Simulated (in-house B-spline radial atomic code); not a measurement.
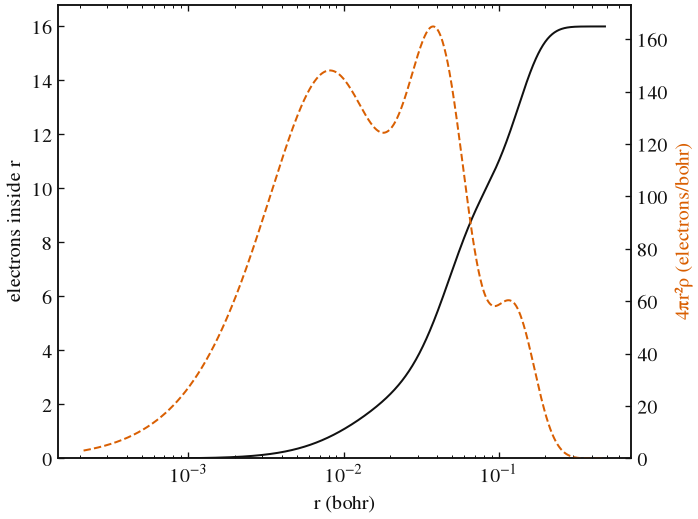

The Am⁷⁹⁺ ion in the configuration [Ne] 3s2 3p4 (open shells shared over both j by 2j + 1). Computed with an in-house B-spline radial code: Dirac-Hartree-Fock, average of configuration, Fermi nucleus, basis-set limit.

The plot shows the number of electrons inside radius r (solid) and the radial density 4πr²ρ (dashed).

> Describe it and give its main numbers.

The count levels off at 16 electrons. Half of them lie within 0.0583 bohr, 90 % within 0.162 bohr and 99 % within 0.238 bohr. The radial density has minima at 0.018 and 0.094 bohr, where the count stands at 2.1 and 10.7; these part the shells that the density resolves.

A run of the calculation behind this needed 0.47 s (wall time) on one thread (processor not recorded).
